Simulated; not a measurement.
**Single-point calculation, with input and output: Te2 (charge −1)**

System: Te2, charge −1, multiplicity 2.
Method: CCSDTQ/STO-3G, UHF.

A bond length was changed on purpose from its optimised value. The run did not end well.

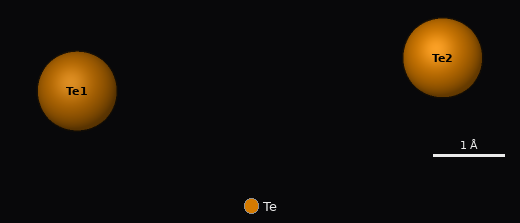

Figure 1. The structure as given in the input (ball-and-stick view, seen at an oblique angle; atoms are numbered from 1 in the order of the input).

**Input**
```yaml
crystal:
  periodic: [false, false, false]
  atoms:
    - {symbol: Te, position_ang: [3.013014, 1.024448, 2.577200]}
    - {symbol: Te, position_ang: [-1.004330, -0.341480, -0.859060]}
basis:
  gaussian: {orbitals: STO-3G}
total_charge: -1
accuracy: high
scf: {omitted_lower_state_checks: [cluster_reference, increment]}
magnetization: {spin_polarized: true, initial_magnetization: 1}
correlation: {method: ccsdtq, frozen_orbitals: {Te: 18}}
```

Run on 1 thread of Arm Neoverse V1, 24 GiB of memory available, shared host.

Launched with:
```bash
dft run molecule.yaml --threads 1 --pin off --max-ram 2610MiB --events-out events.jsonl --progress --plain --runs-dir runs
```

**Output**
```
Functional definition: HF
  name "HF"
  exchange = exact_x
  correlation = 0
these checks for a lower state are left out or cut short: cluster_reference, increment
604 factors; integrals over basis functions are off by at most 3.9e-9 eV
mean field evaluation 1: about -356307.1767 eV, gradient 7.2e-1 eV
mean field evaluation 2: about -356307.2052 eV, gradient 7.2e-1 eV
mean field evaluation 4: about -356307.2103 eV, gradient 9.7e-4 eV
mean field evaluation 8: about -356307.2103 eV, gradient 8.0e-9 eV
mean field evaluation 16: about -356308.3096 eV, gradient 1.5e0 eV
mean field evaluation 32: about -356309.2221 eV, gradient 1.2e-6 eV
mean field evaluation 64: about -356309.1702 eV, gradient 1.0e0 eV
mean field evaluation 96: about -356308.4897 eV, gradient 1.9e-7 eV
mean field evaluation 128: about -356308.4965 eV, gradient 1.2e-2 eV
mean field evaluation 160: about -356308.4916 eV, gradient 1.3e-2 eV
mean field evaluation 192: about -356309.2201 eV, gradient 3.7e-3 eV
mean field evaluation 224: about -356309.0948 eV, gradient 1.2e-3 eV
mean field evaluation 256: about -356309.0770 eV, gradient 6.7e-1 eV
mean field evaluation 288: about -356309.2196 eV, gradient 1.3e-5 eV
mean field evaluation 320: about -356308.4694 eV, gradient 4.9e-7 eV
mean field -356309.22206429 eV, -13094.1223957978 hartree, gradient 1.6e-8 eV, S^2 1.750000; 32 other end points of the search recorded, 0 dependent functions left out
36 core orbitals not correlated: weight in the atoms' cores, before any rotation towards them, 1.000 or more for the frozen orbitals, at most 0.000 for the correlated occupied ones
reference -356309.22206429 eV, -13094.1223957978 hartree; 17, 16 occupied and 1, 2 virtual orbitals, 604 factors
second order -0.00027324 eV of doubles, -0.00000000 eV of singles
cycle   1  -0.00040451 eV  change   -1.3e-4 eV  update   2.8e-3
cycle   2  -0.00046396 eV  change   -5.9e-5 eV  update   2.8e-3
cycle   3  -0.00046655 eV  change   -2.6e-6 eV  update   2.8e-3
cycle   4  -0.00039028 eV  change    7.6e-5 eV  update   2.8e-3
cycle   5  -0.00049371 eV  change   -1.0e-4 eV  update   2.8e-3
cycle   6  -0.00045301 eV  change    4.1e-5 eV  update   2.9e-3
cycle   7  -0.00065269 eV  change   -2.0e-4 eV  update   2.8e-3
cycle   8  -0.00188615 eV  change   -1.2e-3 eV  update   2.8e-3
cycle   9  -0.01562095 eV  change   -1.4e-2 eV  update   2.8e-3
cycle  10  -0.01463642 eV  change    9.8e-4 eV  update   1.5e-2
cycle  11  -0.02924699 eV  change   -1.5e-2 eV  update   2.2e-2
cycle  12  -0.01737874 eV  change    1.2e-2 eV  update   2.1e-2
cycle  13  -0.01590453 eV  change    1.5e-3 eV  update   2.6e-2
cycle  14  -0.01693838 eV  change   -1.0e-3 eV  update   2.9e-2
cycle  15  -0.01715390 eV  change   -2.2e-4 eV  update   2.7e-2
cycle  16  -0.01526840 eV  change    1.9e-3 eV  update   2.6e-2
cycle  17  -0.01607537 eV  change   -8.1e-4 eV  update   3.0e-2
cycle  18  -0.02396138 eV  change   -7.9e-3 eV  update   2.8e-2
cycle  19  -0.02179126 eV  change    2.2e-3 eV  update   7.0e-3
cycle  20  -0.01899865 eV  change    2.8e-3 eV  update   1.3e-2
cycle  21  -0.02668138 eV  change   -7.7e-3 eV  update   2.1e-2
cycle  22  -0.02687443 eV  change   -1.9e-4 eV  update   1.1e-3
cycle  23  -0.02706393 eV  change   -1.9e-4 eV  update   1.5e-3
cycle  24  -0.02707049 eV  change   -6.6e-6 eV  update   1.2e-3
cycle  25  -0.02539776 eV  change    1.7e-3 eV  update   1.7e-3
cycle  26  -0.02572873 eV  change   -3.3e-4 eV  update   5.4e-3
cycle  27  -0.02746415 eV  change   -1.7e-3 eV  update   6.1e-3
cycle  28  -0.02698294 eV  change    4.8e-4 eV  update   1.2e-3
cycle  29  -0.02695358 eV  change    2.9e-5 eV  update   2.3e-3
cycle  30  -0.02774679 eV  change   -7.9e-4 eV  update   1.7e-3
cycle  31  -0.02795494 eV  change   -2.1e-4 eV  update   9.0e-4
cycle  32  -0.02804556 eV  change   -9.1e-5 eV  update   8.6e-4
cycle  33  -0.02844090 eV  change   -4.0e-4 eV  update   7.9e-4
cycle  34  -0.02911440 eV  change   -6.7e-4 eV  update   7.1e-4
cycle  35  -0.02940296 eV  change   -2.9e-4 eV  update   1.4e-3
cycle  36  -0.03017983 eV  change   -7.8e-4 eV  update   1.4e-3
cycle  37  -0.03079462 eV  change   -6.1e-4 eV  update   1.7e-3
cycle  38  -0.03191789 eV  change   -1.1e-3 eV  update   2.4e-3
cycle  39  -0.03304031 eV  change   -1.1e-3 eV  update   2.8e-3
cycle  40  -0.03283903 eV  change    2.0e-4 eV  update   3.4e-3
cycle  41  -0.03301340 eV  change   -1.7e-4 eV  update   3.1e-3
cycle  42  -0.03349041 eV  change   -4.8e-4 eV  update   2.8e-3
cycle  43  -0.03366078 eV  change   -1.7e-4 eV  update   1.9e-3
cycle  44  -0.03375621 eV  change   -9.5e-5 eV  update   1.5e-3
cycle  45  -0.03376888 eV  change   -1.3e-5 eV  update   1.1e-3
cycle  46  -0.03395796 eV  change   -1.9e-4 eV  update   1.2e-3
cycle  47  -0.03409659 eV  change   -1.4e-4 eV  update   1.2e-3
cycle  48  -0.03402023 eV  change    7.6e-5 eV  update   1.2e-3
cycle  49  -0.03409128 eV  change   -7.1e-5 eV  update   1.2e-3
cycle  50  -0.03414912 eV  change   -5.8e-5 eV  update   1.2e-3
cycle  51  -0.03407576 eV  change    7.3e-5 eV  update   1.3e-3
cycle  52  -0.03408061 eV  change   -4.8e-6 eV  update   1.3e-3
cycle  53  -0.03409434 eV  change   -1.4e-5 eV  update   1.3e-3
cycle  54  -0.03410687 eV  change   -1.3e-5 eV  update   1.3e-3
cycle  55  -0.03433384 eV  change   -2.3e-4 eV  update   1.3e-3
cycle  56  -0.03448789 eV  change   -1.5e-4 eV  update   7.9e-4
cycle  57  -0.03461526 eV  change   -1.3e-4 eV  update   6.1e-4
cycle  58  -0.03467765 eV  change   -6.2e-5 eV  update   1.3e-3
cycle  59  -0.03467702 eV  change    6.2e-7 eV  update   2.0e-3
cycle  60  -0.03469923 eV  change   -2.2e-5 eV  update   2.5e-3
cycle  61  -0.03469687 eV  change    2.4e-6 eV  update   2.7e-3
cycle  62  -0.03475207 eV  change   -5.5e-5 eV  update   2.0e-3
cycle  63  -0.03481665 eV  change   -6.5e-5 eV  update   1.6e-3
cycle  64  -0.03490009 eV  change   -8.3e-5 eV  update   1.3e-3
cycle  65  -0.03498005 eV  change   -8.0e-5 eV  update   9.5e-4
cycle  66  -0.03505675 eV  change   -7.7e-5 eV  update   7.8e-4
cycle  67  -0.03510728 eV  change   -5.1e-5 eV  update   6.4e-4
cycle  68  -0.03514701 eV  change   -4.0e-5 eV  update   5.9e-4
cycle  69  -0.03516326 eV  change   -1.6e-5 eV  update   5.8e-4
cycle  70  -0.03516294 eV  change    3.2e-7 eV  update   5.6e-4
cycle  71  -0.03516212 eV  change    8.2e-7 eV  update   5.4e-4
cycle  72  -0.03516511 eV  change   -3.0e-6 eV  update   5.2e-4
cycle  73  -0.03519508 eV  change   -3.0e-5 eV  update   5.5e-4
cycle  74  -0.03517003 eV  change    2.5e-5 eV  update   4.9e-4
cycle  75  -0.03518453 eV  change   -1.5e-5 eV  update   5.2e-4
cycle  76  -0.03523729 eV  change   -5.3e-5 eV  update   5.1e-4
cycle  77  -0.03530298 eV  change   -6.6e-5 eV  update   4.8e-4
cycle  78  -0.03537451 eV  change   -7.2e-5 eV  update   5.3e-4
cycle  79  -0.03544226 eV  change   -6.8e-5 eV  update   5.9e-4
cycle  80  -0.03545182 eV  change   -9.6e-6 eV  update   5.5e-4
cycle  81  -0.03546190 eV  change   -1.0e-5 eV  update   5.1e-4
cycle  82  -0.03546201 eV  change   -1.0e-7 eV  update   5.6e-4
cycle  83  -0.03546355 eV  change   -1.5e-6 eV  update   5.7e-4
cycle  84  -0.03546847 eV  change   -4.9e-6 eV  update   5.4e-4
cycle  85  -0.03545440 eV  change    1.4e-5 eV  update   5.3e-4
cycle  86  -0.03547151 eV  change   -1.7e-5 eV  update   5.4e-4
cycle  87  -0.03547521 eV  change   -3.7e-6 eV  update   5.3e-4
cycle  88  -0.03547868 eV  change   -3.5e-6 eV  update   5.3e-4
cycle  89  -0.03547187 eV  change    6.8e-6 eV  update   5.3e-4
cycle  90  -0.03547014 eV  change    1.7e-6 eV  update   5.2e-4
cycle  91  -0.03549593 eV  change   -2.6e-5 eV  update   5.4e-4
cycle  92  -0.03549212 eV  change    3.8e-6 eV  update   5.0e-4
cycle  93  -0.03547903 eV  change    1.3e-5 eV  update   5.1e-4
cycle  94  -0.03546888 eV  change    1.0e-5 eV  update   4.7e-4
cycle  95  -0.03547760 eV  change   -8.7e-6 eV  update   4.8e-4
cycle  96  -0.03548106 eV  change   -3.5e-6 eV  update   4.8e-4
cycle  97  -0.03548850 eV  change   -7.4e-6 eV  update   4.8e-4
cycle  98  -0.03547792 eV  change    1.1e-5 eV  update   4.8e-4
cycle  99  -0.03547456 eV  change    3.4e-6 eV  update   4.8e-4
cycle 100  -0.03545806 eV  change    1.6e-5 eV  update   4.7e-4
cycle 101  -0.03551405 eV  change   -5.6e-5 eV  update   4.9e-4
cycle 102  -0.03550802 eV  change    6.0e-6 eV  update   5.3e-4
cycle 103  -0.03548999 eV  change    1.8e-5 eV  update   5.5e-4
cycle 104  -0.03545788 eV  change    3.2e-5 eV  update   5.1e-4
cycle 105  -0.03541737 eV  change    4.1e-5 eV  update   5.5e-4
cycle 106  -0.03542111 eV  change   -3.7e-6 eV  update   5.9e-4
cycle 107  -0.03541607 eV  change    5.0e-6 eV  update   5.8e-4
cycle 108  -0.03541706 eV  change   -9.9e-7 eV  update   5.8e-4
cycle 109  -0.03543120 eV  change   -1.4e-5 eV  update   5.5e-4
cycle 110  -0.03542422 eV  change    7.0e-6 eV  update   5.4e-4
cycle 111  -0.03543265 eV  change   -8.4e-6 eV  update   5.5e-4
cycle 112  -0.03543029 eV  change    2.4e-6 eV  update   5.9e-4
cycle 113  -0.03531671 eV  change    1.1e-4 eV  update   5.9e-4
cycle 114  -0.03510250 eV  change    2.1e-4 eV  update   5.7e-4
cycle 115  -0.03491181 eV  change    1.9e-4 eV  update   5.1e-4
cycle 116  -0.03483841 eV  change    7.3e-5 eV  update   5.1e-4
cycle 117  -0.03479949 eV  change    3.9e-5 eV  update   5.2e-4
cycle 118  -0.03503704 eV  change   -2.4e-4 eV  update   5.2e-4
cycle 119  -0.03523198 eV  change   -1.9e-4 eV  update   5.0e-4
cycle 120  -0.03486189 eV  change    3.7e-4 eV  update   4.7e-4
cycle 121  -0.03482424 eV  change    3.8e-5 eV  update   5.7e-4
cycle 122  -0.03481476 eV  change    9.5e-6 eV  update   5.7e-4
cycle 123  -0.03479312 eV  change    2.2e-5 eV  update   5.7e-4
cycle 124  -0.03475208 eV  change    4.1e-5 eV  update   5.7e-4
cycle 125  -0.03485297 eV  change   -1.0e-4 eV  update   5.8e-4
cycle 126  -0.03509874 eV  change   -2.5e-4 eV  update   5.3e-4
cycle 127  -0.03506845 eV  change    3.0e-5 eV  update   4.9e-4
cycle 128  -0.03497059 eV  change    9.8e-5 eV  update   4.8e-4
cycle 129  -0.03494109 eV  change    3.0e-5 eV  update   4.9e-4
cycle 130  -0.03489494 eV  change    4.6e-5 eV  update   4.9e-4
cycle 131  -0.03457419 eV  change    3.2e-4 eV  update   5.2e-4
cycle 132  -0.03417705 eV  change    4.0e-4 eV  update   7.4e-4
cycle 133  -0.03407081 eV  change    1.1e-4 eV  update   1.2e-3
cycle 134  -0.03425787 eV  change   -1.9e-4 eV  update   1.2e-3
cycle 135  -0.03409559 eV  change    1.6e-4 eV  update   1.1e-3
cycle 136  -0.03345511 eV  change    6.4e-4 eV  update   1.2e-3
cycle 137  -0.03090363 eV  change    2.6e-3 eV  update   1.5e-3
cycle 138  -0.03269383 eV  change   -1.8e-3 eV  update   3.1e-3
cycle 139  -0.03345863 eV  change   -7.6e-4 eV  update   1.8e-3
cycle 140  -0.03350873 eV  change   -5.0e-5 eV  update   1.4e-3
cycle 141  -0.03332018 eV  change    1.9e-4 eV  update   1.3e-3
cycle 142  -0.03359399 eV  change   -2.7e-4 eV  update   1.6e-3
cycle 143  -0.03408727 eV  change   -4.9e-4 eV  update   1.6e-3
cycle 144  -0.03460514 eV  change   -5.2e-4 eV  update   1.4e-3
cycle 145  -0.03569195 eV  change   -1.1e-3 eV  update   1.1e-3
cycle 146  -0.03591636 eV  change   -2.2e-4 eV  update   8.4e-4
cycle 147  -0.03832593 eV  change   -2.4e-3 eV  update   8.0e-4
cycle 148  -0.03371082 eV  change    4.6e-3 eV  update   1.8e-3
cycle 149  -0.03250774 eV  change    1.2e-3 eV  update   2.2e-3
cycle 150  -0.02778382 eV  change    4.7e-3 eV  update   3.2e-3
cycle 151  -0.02929783 eV  change   -1.5e-3 eV  update   8.4e-3
cycle 152  -0.02984339 eV  change   -5.5e-4 eV  update   6.4e-3
cycle 153  -0.02975217 eV  change    9.1e-5 eV  update   5.8e-3
cycle 154  -0.02979090 eV  change   -3.9e-5 eV  update   5.9e-3
cycle 155  -0.03053539 eV  change   -7.4e-4 eV  update   5.8e-3
cycle 156  -0.03208608 eV  change   -1.6e-3 eV  update   5.1e-3
cycle 157  -0.03063864 eV  change    1.4e-3 eV  update   3.9e-3
cycle 158  -0.03090257 eV  change   -2.6e-4 eV  update   5.0e-3
cycle 159  -0.03121708 eV  change   -3.1e-4 eV  update   4.7e-3
cycle 160  -0.03350915 eV  change   -2.3e-3 eV  update   4.3e-3
cycle 161  -0.03303612 eV  change    4.7e-4 eV  update   2.9e-3
cycle 162  -0.03299309 eV  change    4.3e-5 eV  update   3.2e-3
cycle 163  -0.03137094 eV  change    1.6e-3 eV  update   3.3e-3
cycle 164  -0.03181213 eV  change   -4.4e-4 eV  update   4.5e-3
cycle 165  -0.03268073 eV  change   -8.7e-4 eV  update   4.2e-3
cycle 166  -0.03367646 eV  change   -1.0e-3 eV  update   3.7e-3
cycle 167  -0.03457222 eV  change   -9.0e-4 eV  update   3.0e-3
cycle 168  -0.03393179 eV  change    6.4e-4 eV  update   2.5e-3
cycle 169  -0.03300428 eV  change    9.3e-4 eV  update   2.7e-3
cycle 170  -0.03318218 eV  change   -1.8e-4 eV  update   2.9e-3
cycle 171  -0.03331690 eV  change   -1.3e-4 eV  update   2.9e-3
cycle 172  -0.03330045 eV  change    1.6e-5 eV  update   2.9e-3
cycle 173  -0.03328709 eV  change    1.3e-5 eV  update   2.8e-3
cycle 174  -0.03304936 eV  change    2.4e-4 eV  update   2.8e-3
cycle 175  -0.03383826 eV  change   -7.9e-4 eV  update   2.9e-3
cycle 176  -0.03354802 eV  change    2.9e-4 eV  update   2.6e-3
cycle 177  -0.03295885 eV  change    5.9e-4 eV  update   2.8e-3
cycle 178  -0.03296706 eV  change   -8.2e-6 eV  update   3.0e-3
cycle 179  -0.03291882 eV  change    4.8e-5 eV  update   3.0e-3
cycle 180  -0.03322349 eV  change   -3.0e-4 eV  update   3.0e-3
cycle 181  -0.03321298 eV  change    1.1e-5 eV  update   2.9e-3
cycle 182  -0.03329168 eV  change   -7.9e-5 eV  update   2.7e-3
cycle 183  -0.03295974 eV  change    3.3e-4 eV  update   2.9e-3
cycle 184  -0.03298649 eV  change   -2.7e-5 eV  update   3.1e-3
cycle 185  -0.03271203 eV  change    2.7e-4 eV  update   3.1e-3
cycle 186  -0.03268280 eV  change    2.9e-5 eV  update   3.1e-3
cycle 187  -0.03267715 eV  change    5.7e-6 eV  update   3.0e-3
cycle 188  -0.03267253 eV  change    4.6e-6 eV  update   3.1e-3
cycle 189  -0.03268825 eV  change   -1.6e-5 eV  update   3.1e-3
cycle 190  -0.03270769 eV  change   -1.9e-5 eV  update   3.1e-3
cycle 191  -0.03273613 eV  change   -2.8e-5 eV  update   3.1e-3
cycle 192  -0.03264237 eV  change    9.4e-5 eV  update   3.0e-3
cycle 193  -0.03269724 eV  change   -5.5e-5 eV  update   3.1e-3
cycle 194  -0.03281325 eV  change   -1.2e-4 eV  update   3.1e-3
cycle 195  -0.03279072 eV  change    2.3e-5 eV  update   3.0e-3
cycle 196  -0.03271229 eV  change    7.8e-5 eV  update   3.0e-3
cycle 197  -0.03242521 eV  change    2.9e-4 eV  update   3.0e-3
cycle 198  -0.03314799 eV  change   -7.2e-4 eV  update   3.0e-3
cycle 199  -0.03321853 eV  change   -7.1e-5 eV  update   2.9e-3
cycle 200  -0.03315121 eV  change    6.7e-5 eV  update   2.9e-3
cycle 201  -0.03332250 eV  change   -1.7e-4 eV  update   2.9e-3
cycle 202  -0.03322676 eV  change    9.6e-5 eV  update   2.9e-3
cycle 203  -0.03328517 eV  change   -5.8e-5 eV  update   2.9e-3
cycle 204  -0.03324066 eV  change    4.5e-5 eV  update   2.9e-3
cycle 205  -0.03335567 eV  change   -1.2e-4 eV  update   2.9e-3
cycle 206  -0.03311937 eV  change    2.4e-4 eV  update   2.9e-3
```

**Outcome**

| quantity | value |
| --- | --- |
| outcome | stopped at the time limit |
| wall time | 3.1 min |
| peak memory | 0.91 GiB |

The run was cut off by its time limit, so the output is incomplete.
